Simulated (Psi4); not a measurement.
## Geometry relaxation of GeHClF (part 1 of 4)

The run: geometry relaxation of GeHClF, multiplicity 2. Method and program: CAM-B3LYP/def2-SVP, UKS (Psi4 1.11).

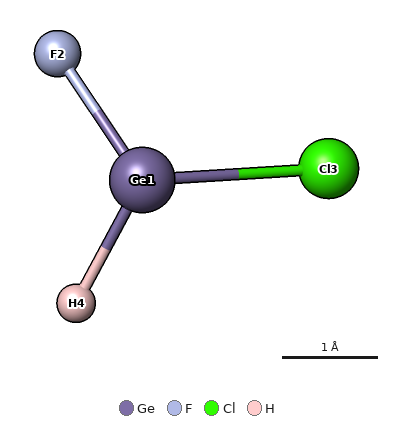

**Figure 1.** The starting structure (ball-and-stick view, seen on its broad side; atoms are numbered from 1 in the order of the input). Sticks mark near contacts.

### Results in brief

| quantity | value |
| --- | --- |
| outcome | converged |
| total energy | −2637.301831 hartree |
| basis functions | 69 |
| ⟨S²⟩ | 0.754 |
| dipole moment | 2.12 D |
| hardware | 1 thread of AMD EPYC (Zen 3), 192 GiB of memory available, shared host |
| wall time | 41 s |
| peak memory | 0.42 GiB |

### The input (clfgeh.in)
```
memory 1.6 GB

molecule {
  0 2
  Ge
  F 1 R2
  Cl 1 R3 2 A3
  H 1 R4 2 A4 3 D4

  R2 = 1.717515
  R3 = 2.112551
  A3 = 107.7823
  R4 = 1.520462
  A4 = 109.47704
  D4 = -122.64096
  units angstrom
  symmetry c1
}

set basis def2-SVP
set reference uks
set geom_maxiter 50

e = optimize("cam-b3lyp")
```

Run as:
```bash
psi4 -n 1 clfgeh.in clfgeh.out
```

### The program's output
```
Psi4 1.11 release

gradient() will perform analytic gradient computation.

   => Loading Basis Set <=

    Name: DEF2-SVP
    Role: ORBITAL
    Keyword: BASIS

         ---------------------------------------------------------
                                   SCF
                              UKS Reference
                        1 Threads,   1525 MiB Core
         ---------------------------------------------------------

  ==> Geometry <==

    Molecular point group: c1
    Full point group: C1

    Geometry (in Angstrom), charge = 0, multiplicity = 2:

       Center              X                  Y                   Z               Mass
    ------------   -----------------  -----------------  -----------------  -----------------
         GE           0.009437896278    -0.539696602853    -0.074153133967    73.921177761000
         F            0.009437896278    -0.539696602853     1.643361866033    18.998403162730
         CL           0.009437896278     1.471924703634    -0.719328650311    34.968852682000
         H           -1.197626307104    -1.312862763875    -0.581119394981     1.007825032230

  Running in c1 symmetry.

  Rotational constants: A =      0.47102  B =      0.11891  C =      0.09645 [cm^-1]
  Rotational constants: A =  14120.76652  B =   3564.96464  C =   2891.39653 [MHz]
  Nuclear repulsion =  266.991832139747544

  Charge       = 0
  Multiplicity = 2
  Electrons    = 59
  Nalpha       = 30
  Nbeta        = 29

  ==> Algorithm <==

  SCF Algorithm Type is DF.
  DIIS enabled.
  MOM disabled.
  Fractional occupation disabled.
  Guess Type is SAD.
  Energy threshold   = 1.00e-08
  Density threshold  = 1.00e-08
  Integral threshold = 1.00e-12

  ==> Primary Basis <==

  Basis Set: DEF2-SVP
    Blend: DEF2-SVP
    Number of shells: 29
    Number of basis functions: 69
    Number of Cartesian functions: 74
    Spherical Harmonics?: true
    Max angular momentum: 2

  ==> DFT Potential <==

   => LibXC <=

    Version 7.1.2

   => Composite Functional: CAM-B3LYP <=

    CAM-B3LYP Hyb-GGA Exchange-Correlation Functional

    Deriv               =              1
    GGA                 =           TRUE
    Meta                =          FALSE

    Exchange Hybrid     =           TRUE
    MP2 Hybrid          =          FALSE

   => Exchange Functionals <=

    0.3500         Becke 88 [omega = 0.3300]
    0.4600   Short-range recipe for B88 functional - erf [omega = 0.3300]

   => Exact (HF) Exchange <=

    0.4600            HF,LR [omega = 0.3300]
    0.1900               HF

   => Correlation Functionals <=

    0.1900   Vosko, Wilk & Nusair (VWN5)
    0.8100   Lee, Yang & Parr

   => LibXC Density Thresholds  <==

    XC_HYB_GGA_XC_CAM_B3LYP:  1.00E-14

   => Molecular Quadrature <=

    Radial Scheme          =       TREUTLER
    Pruning Scheme         =           NONE
    Nuclear Scheme         =       TREUTLER

    Blocking Scheme        =         OCTREE
    BS radius alpha        =              1
    Pruning alpha          =              1
    Radial Points          =             75
    Spherical Points       =            302
    Total Points           =          86011
    Total Blocks           =            706
    Max Points             =            256
    Max Functions          =             68
    Weights Tolerance      =       1.00E-15

   => Loading Basis Set <=

    Name: (DEF2-SVP AUX)
    Role: JKFIT
    Keyword: DF_BASIS_SCF

  ==> Integral Setup <==

  DFHelper Memory: AOs need 0.053 GiB; user supplied 0.988 GiB.
  SCF_SUBTYPE=INCORE selected. In-core MEM_DF algorithm will be used.
  Using in-core AOs.

  ==> MemDFJK: Density-Fitted J/K Matrices <==

    J tasked:                   Yes
    K tasked:                   Yes
    wK tasked:                  Yes
    Omega:                3.300E-01
    Memory [MiB]:              1012
    Algorithm:                 Core
    Schwarz Cutoff:           1E-12
    Mask sparsity (%):       2.9406
    Fitting Condition:        1E-10

   => Auxiliary Basis Set <=

  Basis Set: (DEF2-SVP AUX)
    Blend: DEF2-UNIVERSAL-JKFIT
    Number of shells: 129
    Number of basis functions: 489
    Number of Cartesian functions: 639
    Spherical Harmonics?: true
    Max angular momentum: 5

  Cached 100.0% of DFT collocation blocks in 0.129 [GiB].

  Minimum eigenvalue in the overlap matrix is 2.3484073257E-02.
  Reciprocal condition number of the overlap matrix is 6.8805611559E-03.
    Using symmetric orthogonalization.

  ==> Pre-Iterations <==

  SCF Guess: Superposition of Atomic Densities via on-the-fly atomic UHF (no occupation information).

   -------------------------
    Irrep   Nso     Nmo
   -------------------------
     A         69      69
   -------------------------
    Total      69      69
   -------------------------

  ==> Iterations <==

                           Total Energy        Delta E     RMS |[F,P]|

   @DF-UKS iter SAD: -2633.73193859124785   -2.63373e+03   0.00000e+00
   @DF-UKS iter   1: -2636.05951882873342   -2.32758e+00   3.36744e-02 ADIIS/DIIS
   @DF-UKS iter   2: -2635.35000158651746    7.09517e-01   5.06486e-02 ADIIS/DIIS
   @DF-UKS iter   3: -2637.29158554658807   -1.94158e+00   2.18047e-03 ADIIS/DIIS
   @DF-UKS iter   4: -2637.29677268880005   -5.18714e-03   1.20236e-03 ADIIS/DIIS
   @DF-UKS iter   5: -2637.29926107496249   -2.48839e-03   1.84334e-04 ADIIS/DIIS
   @DF-UKS iter   6: -2637.29941766902402   -1.56594e-04   9.24910e-05 DIIS
   @DF-UKS iter   7: -2637.29945804599083   -4.03770e-05   2.11038e-05 DIIS
   @DF-UKS iter   8: -2637.29946555143169   -7.50544e-06   5.71949e-06 DIIS
   @DF-UKS iter   9: -2637.29946589965130   -3.48220e-07   1.67904e-06 DIIS
   @DF-UKS iter  10: -2637.29946592257011   -2.29188e-08   4.86637e-07 DIIS
   @DF-UKS iter  11: -2637.29946592492115   -2.35104e-09   1.47128e-07 DIIS
   @DF-UKS iter  12: -2637.29946592512306   -2.01908e-10   3.16949e-08 DIIS
   @DF-UKS iter  13: -2637.29946592512988   -6.82121e-12   9.53703e-09 DIIS
  Energy and wave function converged.

  ==> Post-Iterations <==

   Electrons on quadrature grid:
      Nalpha   =   30.0000028707 ; deviation = 2.871e-06
      Nbeta    =   29.0000051155 ; deviation = 5.115e-06
      Ntotal   =   59.0000079862 ; deviation = 7.986e-06

   @Spin Contamination Metric:   2.709766996E-03
   @S^2 Expected:                7.500000000E-01
   @S^2 Observed:                7.527097670E-01
   @S   Expected:                5.000000000E-01
   @S   Observed:                5.000000000E-01

    Orbital Energies [Eh]
    ---------------------

    Alpha Occupied:

       1A   -398.828944     2A   -101.581259     3A    -49.888501
       4A    -44.425369     5A    -44.424248     6A    -44.423555
       7A    -24.746502     8A     -9.537412     9A     -7.305685
      10A     -7.298836    11A     -7.298057    12A     -6.352621
      13A     -4.529512    14A     -4.528080    15A     -4.524883
      16A     -1.364500    17A     -1.352864    18A     -1.349955
      19A     -1.348859    20A     -1.347911    21A     -1.211952
      22A     -0.915706    23A     -0.644962    24A     -0.521201
      25A     -0.506889    26A     -0.496326    27A     -0.446746
      28A     -0.411735    29A     -0.399964    30A     -0.293386

    Alpha Virtual:

      31A      0.049939    32A      0.051606    33A      0.111274
      34A      0.176599    35A      0.311302    36A      0.343946
      37A      0.384248    38A      0.411477    39A      0.430905
      40A      0.483167    41A      0.505001    42A      0.606332
      43A      0.677859    44A      0.770329    45A      0.843791
      46A      0.857649    47A      0.874887    48A      0.914415
      49A      0.982872    50A      1.026593    51A      1.036441
      52A      1.303611    53A      1.307159    54A      1.312252
      55A      1.386945    56A      1.608312    57A      1.635651
      58A      1.784000    59A      1.905867    60A      2.339647
      61A      2.422130    62A      2.447358    63A      2.488089
      64A      2.643761    65A      3.163608    66A      3.170338
      67A      3.197429    68A      3.217701    69A      3.562682

    Beta Occupied:

       1A   -398.827571     2A   -101.580277     3A    -49.887658
       4A    -44.423982     5A    -44.423427     6A    -44.422730
       7A    -24.743630     8A     -9.536440     9A     -7.303769
      10A     -7.297505    11A     -7.297121    12A     -6.350194
      13A     -4.527468    14A     -4.525189    15A     -4.522866
      16A     -1.362140    17A     -1.350556    18A     -1.346265
      19A     -1.345856    20A     -1.344961    21A     -1.205704
      22A     -0.909282    23A     -0.625187    24A     -0.506446
      25A     -0.500833    26A     -0.484472    27A     -0.432202
      28A     -0.402120    29A     -0.396463

    Beta Virtual:

      30A     -0.086944    31A      0.057746    32A      0.063944
      33A      0.132083    34A      0.182714    35A      0.314810
      36A      0.362117    37A      0.391351    38A      0.430097
      39A      0.443120    40A      0.507897    41A      0.525168
      42A      0.614629    43A      0.682195    44A      0.784065
      45A      0.849676    46A      0.860240    47A      0.882355
      48A      0.925533    49A      0.989999    50A      1.034741
      51A      1.039586    52A      1.306618    53A      1.311130
      54A      1.320571    55A      1.391798    56A      1.630182
      57A      1.654043    58A      1.789490    59A      1.922829
      60A      2.350276    61A      2.432474    62A      2.455119
      63A      2.496521    64A      2.654459    65A      3.167739
      66A      3.174395    67A      3.204267    68A      3.221453
      69A      3.568023

    Final Occupation by Irrep:
              A
    DOCC [    29 ]
    SOCC [     1 ]
    NA   [    30 ]
    NB   [    29 ]

  @DF-UKS Final Energy: -2637.29946592512988

   => Energetics <=

    Nuclear Repulsion Energy =            266.9918321397475438
    One-Electron Energy =               -4201.1740338123272522
    Two-Electron Energy =                1388.4379487776827773
    DFT Exchange-Correlation Energy =     -91.5552130302331477
    Empirical Dispersion Energy =           0.0000000000000000
    VV10 Nonlocal Energy =                  0.0000000000000000
    Total Energy =                      -2637.2994659251298799

  UHF NO Occupations:
  HONO-2 :   28  A 1.9996675
  HONO-1 :   29  A 1.9991902
  HONO-0 :   30  A 1.0000000
  LUNO+0 :   31  A 0.0008098
  LUNO+1 :   32  A 0.0003325
  LUNO+2 :   33  A 0.0001466
  LUNO+3 :   34  A 0.0000267

Computation Completed

Properties will be evaluated at   0.000000,   0.000000,   0.000000 [a0]

Properties computed using the SCF density matrix

 Multipole Moments:

 ------------------------------------------------------------------------------------
     Multipole            Electronic (a.u.)      Nuclear  (a.u.)        Total (a.u.)
 ------------------------------------------------------------------------------------

 L = 1.  Multiply by 2.5417464519 to convert [e a0] to [Debye]
 Dipole X            :          1.1235229           -1.2287534           -0.1052306
 Dipole Y            :         -3.4723733            2.9901070           -0.4822663
 Dipole Z            :          0.1897431           -0.7414339           -0.5516908
 Magnitude           :                                                    0.7402817

 ------------------------------------------------------------------------------------

	total time  =          9 seconds =       0.15 minutes

         ------------------------------------------------------------
                                   SCF GRAD
         ------------------------------------------------------------

  ==> Geometry <==

    Molecular point group: c1
    Full point group: C1

    Geometry (in Angstrom), charge = 0, multiplicity = 2:

       Center              X                  Y                   Z               Mass
    ------------   -----------------  -----------------  -----------------  -----------------
         GE           0.009437896278    -0.539696602853    -0.074153133967    73.921177761000
         F            0.009437896278    -0.539696602853     1.643361866033    18.998403162730
         CL           0.009437896278     1.471924703634    -0.719328650311    34.968852682000
         H           -1.197626307104    -1.312862763875    -0.581119394981     1.007825032230

  Nuclear repulsion =  266.991832139747487

  ==> Basis Set <==

  Basis Set: DEF2-SVP
    Blend: DEF2-SVP
    Number of shells: 29
    Number of basis functions: 69
    Number of Cartesian functions: 74
    Spherical Harmonics?: true
    Max angular momentum: 2

  ==> DFJKGrad: Density-Fitted SCF Gradients <==

    Gradient:                    1
    J tasked:                  Yes
    K tasked:                  Yes
    wK tasked:                 Yes
    Omega:               3.300E-01
    Integrals threads:           1
    Memory [MiB]:             1144
    Schwarz Cutoff:          1E-12
    Fitting Condition:       1E-10

   => Auxiliary Basis Set <=

  Basis Set: (DEF2-SVP AUX)
    Blend: DEF2-UNIVERSAL-JKFIT
    Number of shells: 129
    Number of basis functions: 489
    Number of Cartesian functions: 639
    Spherical Harmonics?: true
    Max angular momentum: 5

   => Molecular Quadrature <=

    Radial Scheme          =       TREUTLER
    Pruning Scheme         =           NONE
    Nuclear Scheme         =       TREUTLER

    Blocking Scheme        =         OCTREE
    BS radius alpha        =              1
    Pruning alpha          =              1
    Radial Points          =             75
    Spherical Points       =            302
    Total Points           =          86011
    Total Blocks           =            706
    Max Points             =            256
    Max Functions          =             68
    Weights Tolerance      =       1.00E-15

  -Total Gradient:
     Atom            X                  Y                   Z
    ------   -----------------  -----------------  -----------------
       1       -0.019616975034     0.013124196736     0.006733012341
       2        0.004126437943    -0.001103748299    -0.011362537303
       3        0.003072125074    -0.014675120948     0.003645034862
       4        0.012369712110     0.002656014945     0.001091852412

	total time  =          2 seconds =       0.03 minutes

    			-----------------------------------------

    			 OPTKING 3.0: for geometry optimizations

    			        with contributions from

    			-----------------------------------------

	                            ===> Fragment 1 <==

	 Z (Atomic Numbers)          Masses                          Geom
	      32.000000            73.921178          0.01783504 -1.01987877 -0.14012911
	       9.000000            18.998403          0.01783504 -1.01987877  3.10550385
	      17.000000            34.968853          0.01783504  2.78153457 -1.35933414
	       1.000000             1.007825         -2.26318572 -2.48095106 -1.09815650

	 - Coordinate -           - BOHR/RAD -       - ANG/DEG -
	 R(1,2)           =         3.245633           1.717515
	 R(1,3)           =         3.992143           2.112551
	 R(1,4)           =         2.873257           1.520462
	 B(2,1,3)         =         1.881156         107.782300
	 B(2,1,4)         =         1.910735         109.477040
	 B(3,1,4)         =         1.963170         112.481382
	 O(2,1,3,4)       =         0.958144          54.897610
	 O(3,1,2,4)       =        -0.930362         -53.305810
	 O(4,1,2,3)       =         0.917163          52.549586

	        --- Internal Coordinate Step in ANG or DEG, aJ/ANG or AJ/DEG ---
	-------------------------------------------------------------------------------
	           Coordinate      Previous         Force          Change          New
	           ----------      --------        ------          ------        ------
	               R(1,2)       1.71751        0.09366        0.01758       1.73510
	               R(1,3)       2.11255        0.12440        0.03235       2.14490
	               R(1,4)       1.52046        0.09500        0.03732       1.55778
	             B(2,1,3)     107.78230       -0.00001       -0.95488     106.82742
	             B(2,1,4)     109.47704       -0.00025       -2.65787     106.81917
	             B(3,1,4)     112.48138       -0.00017       -2.32795     110.15343
	           O(2,1,3,4)      54.89761        0.00036        4.73404      59.63165
	           O(3,1,2,4)     -53.30581       -0.00032       -4.49102     -57.79683
	           O(4,1,2,3)      52.54959        0.00042        5.25121      57.80079
	-------------------------------------------------------------------------------

	                                 ==> Convergence Check <==

	Measures of convergence in internal coordinates in au.

	Criteria marked as inactive (o), active & met (*), and active & unmet ( ).

	----------------------------------------------------------------------------------------------~
	   Step    Total Energy     Delta E     Max Force     RMS Force      Max Disp      RMS Disp   ~
	----------------------------------------------------------------------------------------------~
	  Convergence Criteria     1.00e-06 *    3.00e-04 *             o    1.20e-03 *             o~
	----------------------------------------------------------------------------------------------~
	     1   -2637.29946593   -2.64e+03      1.51e-02      8.00e-03 o    9.17e-02      6.26e-02 o  ~
	----------------------------------------------------------------------------------------------

Next Geometry in Ang
	Fragment 1 (Ang)

	   Ge   0.0556272635  -0.5575633796  -0.0835327857
	    F  -0.0059992744  -0.5423326595   1.6504006867
	   Cl  -0.0008388631   1.4884379190  -0.7248548204
	    H  -1.2181017443  -1.3088731458  -0.5732523939

    Structure for next step:
    Molecular point group: c1
    Full point group: C1

    Geometry (in Angstrom), charge = 0, multiplicity = 2:

    GE
    F             1          R2
    CL            1          R3      2          A3
    H             1          R4      2          A4      3          D4
```
